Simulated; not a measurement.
# Where F sits on Pb(110)

F atoms on one face of a Pb(110) slab of five planes, one for every four atoms of the outermost plane. The atoms were relaxed with PBE. Deeper planes are drawn paler.

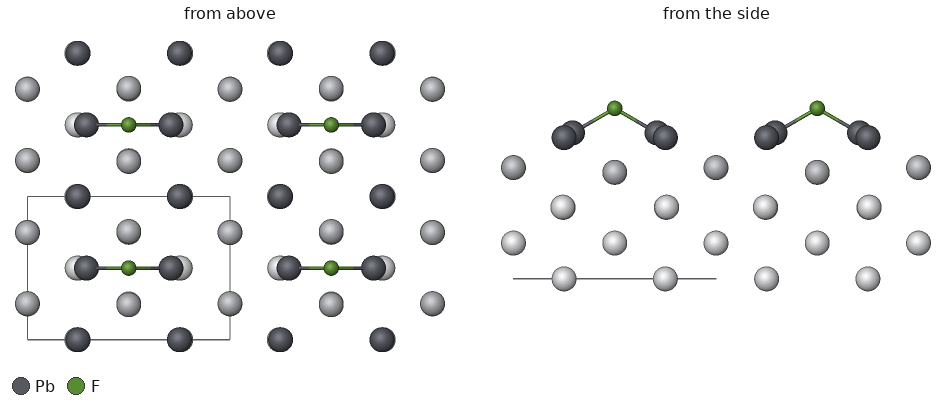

Each F sits on a bridge between two atoms, 1.31 Å above the outermost plane of Pb, with F–Pb distances of 2.39 Å. Whether another site would be lower in energy isn't told by this run.

The run (relaxation of atoms and DOS, PBE, Pb20F, 21 atoms, k-mesh 3×5×1, cutoff 420 eV) took 11 min on 4 threads of Arm Neoverse V1, shared host.
